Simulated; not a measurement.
# Counting the atoms in a cell of Mg₃ZnO₄

Mg₃ZnO₄, monoclinic, space group Pm (No. 6); a = 5.106 Å, b = 3.283 Å, c = 5.661 Å and β = 90.0°. The picture shows the structure after relaxing cell and atoms with PBEsol.

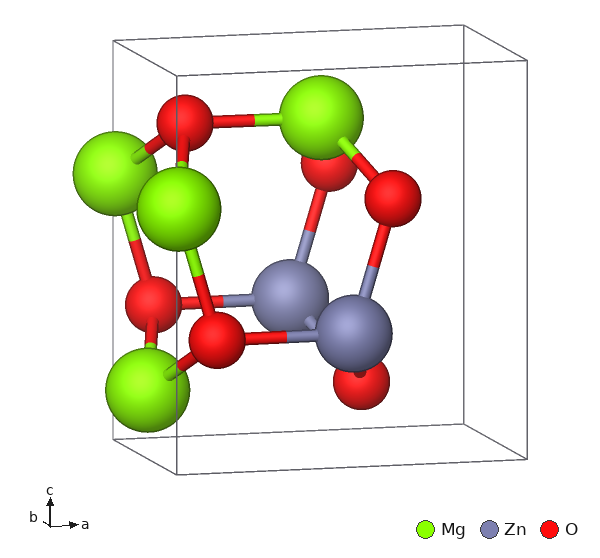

The picture shows more atoms than one cell owns: a corner is shared by eight cells, an edge by four and a face by two. That gives:

| element | place | drawn | share of each | atoms |
| --- | --- | --- | --- | --- |
| Mg | on a face | 2 | 1/2 | 1 |
| Mg | inside | 2 | 1 | 2 |
| Zn | on a face | 2 | 1/2 | 1 |
| O | on a face | 4 | 1/2 | 2 |
| O | inside | 2 | 1 | 2 |

So the cell holds 3 Mg, 1 Zn and 4 O, which is one formula unit of Mg₃ZnO₄.

Its volume is 94.87 Å³ and the atoms in it weigh 202.29 u, so the density is 202.29 × 1.6605 / 94.87 = 3.54 g/cm³.

This arrangement was built for the calculation; it isn't taken from a measured crystal.

Cost of the run (cell relaxation, PBEsol, Mg3ZnO4, 8 atoms, k-mesh 8×5×5, cutoff 420 eV): 25 s of wall time on 4 threads of Arm Neoverse V1, shared host.
